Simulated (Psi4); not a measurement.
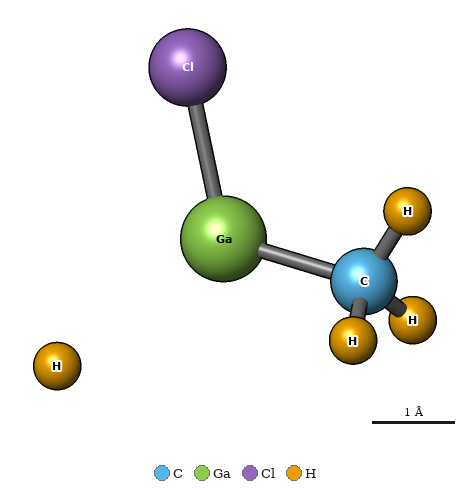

Figure 1. The input geometry (ball-and-stick view, seen at a tilt). Sticks mark near contacts. Bond lengths as drawn: Cl–Ga 2.16 Å, C–Ga 1.95 Å and C–H 1.09 Å.

**Single-point calculation, with input and output: CH4ClGa**

- system: CH4ClGa
- method: B3LYP/def2-TZVP, RKS, dispersion D3(BJ) (Psi4 1.11)

### The program's output
```
Psi4 1.11 release

   => Loading Basis Set <=

    Name: DEF2-TZVP
    Role: ORBITAL
    Keyword: BASIS

   => B3LYP-D3(BJ): Empirical Dispersion <=

        s6 =       1.000000
        s8 =       1.988900
        a1 =       0.398100
        a2 =       4.421100

         ---------------------------------------------------------
                                   SCF
                              RKS Reference
                        1 Threads,   1525 MiB Core
         ---------------------------------------------------------

  ==> Geometry <==

    Molecular point group: c1
    Full point group: C1

    Geometry (in Bohr), charge = 0, multiplicity = 1:

       Center              X                  Y                   Z               Mass
    ------------   -----------------  -----------------  -----------------  -----------------
         C           -2.638704979208     2.548039382514    -1.330803441134    12.000000000000
         GA           0.341015170792     0.419451872514    -0.884072181134    68.925573500000
         CL           0.376353050792    -1.955366947486     2.436365588866    34.968852682000
         H           -2.081991669208     4.530173112514    -1.487839681134     1.007825032230
         H           -3.938458609208     2.331287792514     0.250897328866     1.007825032230
         H           -3.612669829208     2.038569212514    -3.079367021134     1.007825032230
         H            4.671107160792    -0.079545427486    -3.911394541134     1.007825032230

  Running in c1 symmetry.

  Rotational constants: A =      0.39445  B =      0.10586  C =      0.08477 [cm^-1]
  Rotational constants: A =  11825.31436  B =   3173.48846  C =   2541.38918 [MHz]
  Nuclear repulsion =  239.892624913244049

  Charge       = 0
  Multiplicity = 1
  Electrons    = 58
  Nalpha       = 29
  Nbeta        = 29

  ==> Algorithm <==

  SCF Algorithm Type is DF.
  DIIS enabled.
  MOM disabled.
  Fractional occupation disabled.
  Guess Type is SAD.
  Energy threshold   = 1.00e-06
  Density threshold  = 1.00e-06
  Integral threshold = 1.00e-12

  ==> Primary Basis <==

  Basis Set: DEF2-TZVP
    Blend: DEF2-TZVP
    Number of shells: 56
    Number of basis functions: 140
    Number of Cartesian functions: 157
    Spherical Harmonics?: true
    Max angular momentum: 3

  ==> DFT Potential <==

   => LibXC <=

    Version 7.1.2

   => Composite Functional: B3LYP-D3BJ2B <=

    B3LYP-d3bj2b Hyb-GGA Exchange-Correlation Functional

    Deriv               =              1
    GGA                 =           TRUE
    Meta                =          FALSE

    Exchange Hybrid     =           TRUE
    MP2 Hybrid          =          FALSE

   => Exchange Functionals <=

    0.0800   Slater exchange
    0.7200         Becke 88

   => Exact (HF) Exchange <=

    0.2000               HF

   => Correlation Functionals <=

    0.1900   Vosko, Wilk & Nusair (VWN5_RPA)
    0.8100   Lee, Yang & Parr

   => LibXC Density Thresholds  <==

    XC_HYB_GGA_XC_B3LYP:  1.00E-15

   => Molecular Quadrature <=

    Radial Scheme          =       TREUTLER
    Pruning Scheme         =           NONE
    Nuclear Scheme         =       TREUTLER

    Blocking Scheme        =         OCTREE
    BS radius alpha        =              1
    Pruning alpha          =              1
    Radial Points          =             75
    Spherical Points       =            302
    Total Points           =         151951
    Total Blocks           =           1194
    Max Points             =            256
    Max Functions          =            134
    Weights Tolerance      =       1.00E-15

   => Loading Basis Set <=

    Name: (DEF2-TZVP AUX)
    Role: JKFIT
    Keyword: DF_BASIS_SCF

  ==> Integral Setup <==

  DFHelper Memory: AOs need 0.083 GiB; user supplied 0.686 GiB.
  SCF_SUBTYPE=INCORE selected. In-core MEM_DF algorithm will be used.
  Using in-core AOs.

  ==> MemDFJK: Density-Fitted J/K Matrices <==

    J tasked:                   Yes
    K tasked:                   Yes
    wK tasked:                   No
    Memory [MiB]:               702
    Algorithm:                 Core
    Schwarz Cutoff:           1E-12
    Mask sparsity (%):       3.7449
    Fitting Condition:        1E-10

   => Auxiliary Basis Set <=

  Basis Set: (DEF2-TZVP AUX)
    Blend: DEF2-UNIVERSAL-JKFIT
    Number of shells: 147
    Number of basis functions: 541
    Number of Cartesian functions: 695
    Spherical Harmonics?: true
    Max angular momentum: 5

  Cached 100.0% of DFT collocation blocks in 0.432 [GiB].

  Minimum eigenvalue in the overlap matrix is 1.4299117431E-03.
  Reciprocal condition number of the overlap matrix is 2.0722576455E-04.
    Using symmetric orthogonalization.

  ==> Pre-Iterations <==

  SCF Guess: Superposition of Atomic Densities via on-the-fly atomic UHF (no occupation information).

   -------------------------
    Irrep   Nso     Nmo
   -------------------------
     A        140     140
   -------------------------
    Total     140     140
   -------------------------

  ==> Iterations <==

                           Total Energy        Delta E     RMS |[F,P]|

   @DF-RKS iter SAD: -2421.97721855210148   -2.42198e+03   0.00000e+00
   @DF-RKS iter   1: -2422.86446272652483   -8.87244e-01   2.48583e-02 ADIIS/DIIS
   @DF-RKS iter   2: -2363.33148616791732    5.95330e+01   7.01316e-02 ADIIS/DIIS
   @DF-RKS iter   3: -2424.94115877644435   -6.16097e+01   9.48545e-03 ADIIS/DIIS
   @DF-RKS iter   4: -2425.07073093780173   -1.29572e-01   6.02700e-03 ADIIS/DIIS
   @DF-RKS iter   5: -2425.58990701215271   -5.19176e-01   1.27253e-03 ADIIS/DIIS
   @DF-RKS iter   6: -2425.56085565359308    2.90514e-02   1.51319e-03 ADIIS/DIIS
   @DF-RKS iter   7: -2425.62301380270264   -6.21581e-02   2.74809e-04 ADIIS/DIIS
   @DF-RKS iter   8: -2425.62524771060180   -2.23391e-03   8.12624e-05 DIIS
   @DF-RKS iter   9: -2425.62529844421124   -5.07336e-05   2.77895e-05 DIIS
   @DF-RKS iter  10: -2425.62530615444666   -7.71024e-06   8.87834e-06 DIIS
   @DF-RKS iter  11: -2425.62530655663750   -4.02191e-07   3.18244e-06 DIIS
   @DF-RKS iter  12: -2425.62530682855231   -2.71915e-07   8.60514e-07 DIIS
  Energy and wave function converged.

  ==> Post-Iterations <==

   Electrons on quadrature grid:
      Ntotal   =   57.9999933294 ; deviation = -6.671e-06

    Orbital Energies [Eh]
    ---------------------

    Doubly Occupied:

       1A   -372.606738     2A   -101.516275     3A    -45.966934
       4A    -40.720871     5A    -40.718316     6A    -40.716854
       7A    -10.199660     8A     -9.449126     9A     -7.207671
      10A     -7.203908    11A     -7.202948    12A     -5.544577
      13A     -3.832526    14A     -3.825872    15A     -3.822594
      16A     -0.889703    17A     -0.881977    18A     -0.881929
      19A     -0.879588    20A     -0.876383    21A     -0.803633
      22A     -0.721013    23A     -0.450034    24A     -0.439061
      25A     -0.437783    26A     -0.351446    27A     -0.335510
      28A     -0.328808    29A     -0.243187

    Virtual:

      30A     -0.118167    31A     -0.070282    32A      0.021387
      33A      0.023092    34A      0.080831    35A      0.086096
      36A      0.110323    37A      0.144408    38A      0.164823
      39A      0.186291    40A      0.194976    41A      0.201339
      42A      0.222906    43A      0.227456    44A      0.233585
      45A      0.261197    46A      0.261809    47A      0.282197
      48A      0.319920    49A      0.356667    50A      0.366470
      51A      0.399892    52A      0.404317    53A      0.416793
      54A      0.419170    55A      0.445286    56A      0.456396
      57A      0.507252    58A      0.536503    59A      0.558084
      60A      0.567031    61A      0.631890    62A      0.691743
      63A      0.750268    64A      0.773458    65A      0.843197
      66A      0.846134    67A      0.882559    68A      0.887256
      69A      0.903721    70A      0.964819    71A      0.989641
      72A      1.001522    73A      1.012056    74A      1.066892
      75A      1.106076    76A      1.137352    77A      1.190406
      78A      1.209768    79A      1.252533    80A      1.451518
      81A      1.478377    82A      1.489943    83A      1.497782
      84A      1.532288    85A      1.540692    86A      1.656585
      87A      1.734096    88A      1.750799    89A      1.778510
      90A      1.838675    91A      1.872761    92A      1.890070
      93A      1.916644    94A      1.930875    95A      2.017991
      96A      2.071245    97A      2.077835    98A      2.086546
      99A      2.087955   100A      2.117319   101A      2.139802
     102A      2.167641   103A      2.180854   104A      2.230645
     105A      2.245852   106A      2.251685   107A      2.261729
     108A      2.302032   109A      2.339350   110A      2.353849
     111A      2.357850   112A      2.375443   113A      2.500423
     114A      2.529041   115A      2.531221   116A      2.542967
     117A      2.568357   118A      2.728558   119A      2.803600
     120A      3.029312   121A      3.082822   122A      3.211504
     123A      3.237602   124A      3.288336   125A      3.298891
     126A      3.303590   127A      3.363587   128A      3.529932
     129A      3.536428   130A      3.581876   131A      4.177388
     132A      4.193203   133A      4.261461   134A      4.333534
     135A      5.381919   136A     10.698606   137A     10.724599
     138A     11.001418   139A     22.117971   140A     24.842553

    Final Occupation by Irrep:
              A
    DOCC [    29 ]
    NA   [    29 ]
    NB   [    29 ]

  @DF-RKS Final Energy: -2425.62530682855231

   => Energetics <=

    Nuclear Repulsion Energy =            239.8926249132440489
    One-Electron Energy =               -3850.2883373659828976
    Two-Electron Energy =                1273.4930625343276915
    DFT Exchange-Correlation Energy =     -88.7139564074364699
    Empirical Dispersion Energy =          -0.0087005027047620
    VV10 Nonlocal Energy =                  0.0000000000000000
    Total Energy =                      -2425.6253068285523113

Computation Completed

Properties will be evaluated at   0.000000,   0.000000,   0.000000 [a0]

Properties computed using the SCF density matrix

 Multipole Moments:

 ------------------------------------------------------------------------------------
     Multipole            Electronic (a.u.)      Nuclear  (a.u.)        Total (a.u.)
 ------------------------------------------------------------------------------------

 L = 1.  Multiply by 2.5417464519 to convert [e a0] to [Debye]
 Dipole X            :          2.7128414           -3.8247707           -1.1119293
 Dipole Y            :         -3.1232773            3.8704909            0.7472137
 Dipole Z            :          2.1016153           -2.2005472           -0.0989318
 Magnitude           :                                                    1.3433178

 ------------------------------------------------------------------------------------

	total time  =         13 seconds =       0.22 minutes

    Psi4 run time: 0:00:12.78
```

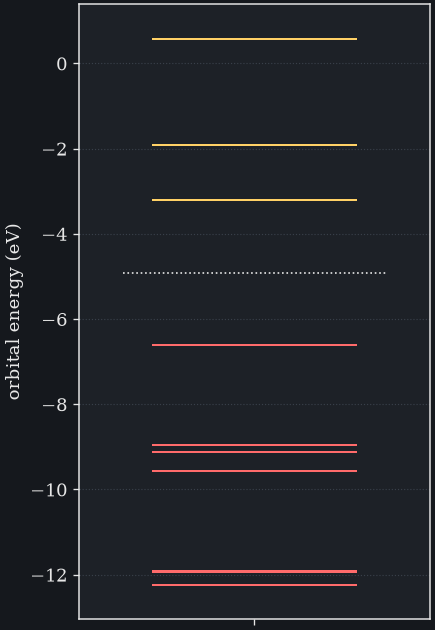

Figure 2. Orbital energies near the frontier; the dotted line parts filled from empty levels, and levels within 0.02 eV of each other stand side by side. Highest filled −6.62 eV, lowest empty −3.22 eV, 3.40 eV apart.

This output came from the following input.

### Input (job.dat)
```
memory 1600 mb

molecule {
  0 1
  C     -3.30491556     1.33350036     0.96619807
  Ga    -0.32519541    -0.79508715     1.41292933
  Cl    -0.28985753    -3.16990597     4.73336710
  H     -2.74820225     3.31563409     0.80916183
  H     -4.60466919     1.11674877     2.54789884
  H     -4.27888041     0.82403019    -0.78236551
  H      4.00489658    -1.29408445    -1.61439303
  units bohr
  symmetry c1
}

set basis def2-TZVP

energy_value, wavefunction = energy('b3lyp-d3(bj)', return_wfn=True)
```

Launched with:
```bash
psi4 job.dat job.out -n 1
```

### Summary

- outcome: converged
- total energy: −2425.625307 hartree
- dispersion energy: −0.008701 hartree
- basis functions: 140
- HOMO: −6.62 eV
- LUMO: −3.22 eV
- dipole moment: 3.41 D
- hardware: 1 thread of AMD EPYC (Zen 3), 128 GiB of memory available, shared host
- wall time: 14 s
- peak memory: 0.75 GiB
